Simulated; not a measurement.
System: LaScN2 (built on the sites of a database entry of LaN), space group P4mm.

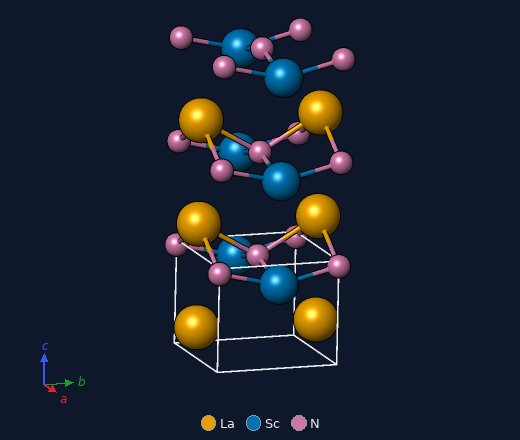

The structure (lanthanum orange, scandium blue, nitrogen pink). Bonds to atoms that aren't drawn are left out. 1×1×3 cells are drawn. Some periodic images of atoms are drawn too.

It takes space group P4mm (No. 99, tetragonal). Conventional cell: a = 4.181 Å, b = 4.181 Å, c = 3.515 Å, α = 90.00°, β = 90.00°, γ = 90.00°. Nearest to La lie 8 N at 2.42 to 3.11 Å. Nearest to Sc lie 4 N at 2.15 Å. N has 2 Sc at 2.15 Å and 4 La at 2.42 to 3.11 Å nearest. Farther neighbours and most contacts between anions are not listed.

```yaml
crystal:
  lattice:
    - [4.18097, 0.00000, 0.00000]
    - [0.00000, 4.18097, 0.00000]
    - [0.00000, 0.00000, 3.51543]
  atoms:
    - { symbol: La, position: [0.50000, 0.00000, 0.29344] }
    - { symbol: Sc, position: [0.00000, 0.50000, 0.80890] }
    - { symbol: N, position: [0.50000, 0.50000, 0.94883] }
    - { symbol: N, position: [0.00000, 0.00000, 0.94883] }
```

Computed with an electronic-structure code: DFT PBEsol, scalar-relativistic, plane waves, PAW. Settings: cutoff 420 eV, 12×12×12 k-mesh, fixed occupations, PAW set soft 2. With the field response the log warns that the k mesh is coarse for the force constants too, so the frequencies may not be converged. Spin-orbit coupling is left out, which can matter for the heavy elements here. The starting cell was built on a prototype and not taken from a measurement, so the phase need not exist.

Question: Predict the static dielectric tensor (ions relaxed, fixed cell).

With one main axis (tetragonal system), two principal values must be equal and the third, along that axis, is free. Polar modes add to the electronic screening, so the static value lies above ε∞ (12.47 on average), here by 21.99. The principal values of the static dielectric tensor (ions relaxed, fixed cell) are 14.83, 44.28 and 44.28.

Static dielectric tensor (ions relaxed, fixed cell):

```
44.28  0.00  0.00
 0.00 44.28  0.00
 0.00  0.00 14.83
```

Run time: 7 min on 4 threads of Arm Neoverse V1, shared host (DFPT phonons, PBEsol, LaScN2, 4 atoms, k-mesh 12×12×12, cutoff 420 eV).

[Logs are printed without paths, hosts, clocks, repeated set-up lines and the standing remarks that a program may print on its own settings, such as how far it seeks lower states.]

[Hosts, paths, dates, database ids (printed as entryN), source tags and the programs' standing remarks are cut or masked in the printed files.]
